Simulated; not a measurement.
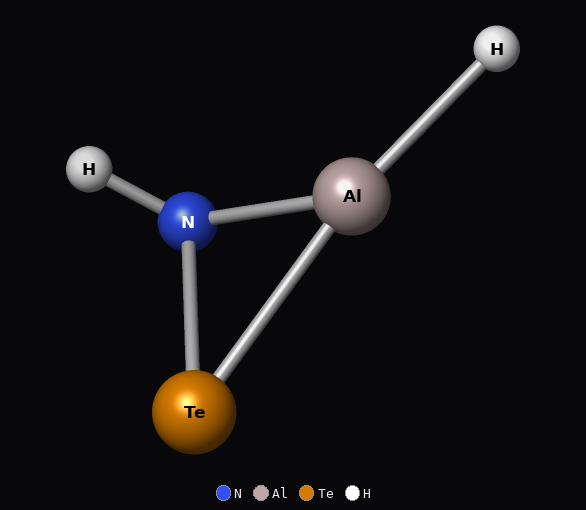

Geometry: moved along internal coordinates away from the minimum. Properties computed with RHF-CCSD(T), frozen core with filled d shells/def2-TZVPP, core potentials on Te.

> What is the T1 diagnostic?

0.018.

Time and hardware: the run behind this (5 atoms in its input) took 14 s (wall time) on 2 threads (processor not recorded). The program was a development build.
